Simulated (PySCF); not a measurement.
AcH2O (charge +3): single-point calculation

System: AcH2O, charge +3.
Method: RKS TPSS, Ac Stuttgart RSC 1997 with ECP60, O def2-SVP, H def2-SVP; non-relativistic Hamiltonian with a scalar-relativistic core potential; density fitting (PySCF 2.14.0).

It belongs to a series of runs on one base structure; here: finer grid at the relaxed geometry.

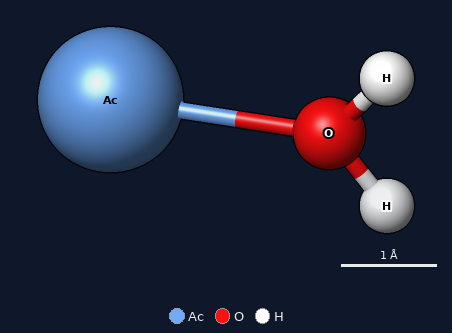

The structure (ball-and-stick view, seen at an oblique angle). Sticks mark near contacts.

**The input**
```python
mol = gto.M(atom='''
Ac     0.00000     0.00000    -0.06358
O     -0.00000     0.00000     2.34167
H      0.78193    -0.00000     2.97257
H     -0.78193     0.00000     2.97257''',
    basis={'Ac': 'Stuttgart RSC 1997', 'O': 'def2-SVP', 'H': 'def2-SVP'},
    ecp={'Ac': 'Stuttgart RSC 1997'},
    charge=3, spin=0)
mf = dft.RKS(mol, xc='TPSS')
mf.grids.atom_grid = (75, 302)  # f atoms: at least (60, 302), unpruned
mf = mf.density_fit()  # Ac AutoAux, O def2-universal-JKFIT, H def2-universal-JKFIT
mf.conv_tol = 1e-09; mf.max_cycle = 55
mf.kernel(dm0)
```

The script is an equivalent of the set-up of the self-consistent field. The run itself was carried out by a driver, which started from the orbitals of the step before it where there was one and computed the further properties.

Run on 2 threads of Intel Xeon (Granite Rapids), 64 GiB of memory available, shared host.

Run as:
```bash
OMP_NUM_THREADS=2 python <driver script>
```

**Output**
```
init E= -450.637424539502
  HOMO = -0.915684623431279  LUMO = -0.695863303529897  gap/eV = 5.98164
cycle= 1 E= -450.637425691592  delta_E= -1.15e-06  |g|= 0.000738  |ddm|= 0.353
  HOMO = -0.915712304776715  LUMO = -0.695900485710767  gap/eV = 5.98138
cycle= 2 E= -450.637425711823  delta_E= -2.02e-08  |g|= 0.000408  |ddm|= 0.0113
  HOMO = -0.915691289193234  LUMO = -0.695879147443833  gap/eV = 5.98139
cycle= 3 E= -450.637425724747  delta_E= -1.29e-08  |g|= 4.87e-05  |ddm|= 0.00412
  HOMO = -0.915702434553502  LUMO = -0.69588123415544  gap/eV = 5.98164
cycle= 4 E= -450.637425724965  delta_E= -2.18e-10  |g|= 3.13e-05  |ddm|= 7e-05
  HOMO = -0.915688724155707  LUMO = -0.695883078797434  gap/eV = 5.98122
Extra cycle  E= -450.637425724378  delta_E= 5.87e-10  |g|= 6.34e-05  |ddm|= 9.5e-05
converged SCF energy = -450.637425724378
```

**Key numbers**

- outcome: converged
- total energy: −450.637426 hartree
- HOMO: −24.92 eV
- LUMO: −18.94 eV
- largest force (length of the vector): 0.007 eV/Å
- wall time: 20 s (CPU time 39 s)
- peak memory: 1 GiB
